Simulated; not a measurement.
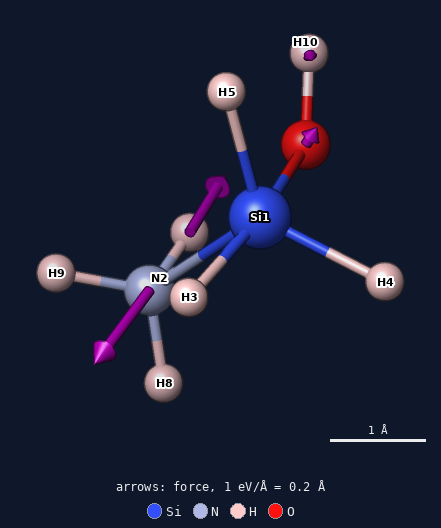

Starting geometry of SiNH$_{7}$O (started from a transition state, displaced along its imaginary mode) with the computed forces as purple arrows. Style: ball-and-stick. Shown from a free direction.

Computed with RKS PBE0-D4/def2-TZVP. Set-up: force threshold 0.005 eV/Å; at most 200 steps.

Question: What follows when this structure is relaxed?

Answer: It isn't relaxed: the largest force vector, on the N atom, is 6.22 eV/Å. The final displacements have little in common with the starting forces (cosine between the two patterns 0.02). Over 23 accepted moves (24 points after the start) the energy falls by 1.456 eV. Largest force component: 4.7 eV/Å at the start, 0.0041 eV/Å at the end. The line search rejected the trial step at point 13 of the run, counted from 0. An H atom moves most after the best rigid fit: 1.27 Å. By element the largest moves are H 1.27 Å, O 0.88 Å, N 0.40 Å, Si 0.31 Å. Near-neighbour distances that change, for instance: H–Si 2.082 → 2.923 Å, N–Si 1.959 → 2.452 Å, O–Si 1.841 → 1.670 Å, H–N 0.931 → 1.013 Å. Bond angles that change, for instance: H–Si–O 162.1° → 116.9°, H–Si–O 92.8° → 116.8°, H–Si–H 124.9° → 103.2°.

The PBE0-D4/def2-TZVP run behind this (10 atoms in its input) needed 48 s on 2 threads of Arm Neoverse V2. Command: `dft run in.yaml --threads 2 --pin off --events-out ev --progress --plain --max-ram 4352MiB`. The host was shared with other jobs. The program was a development build.
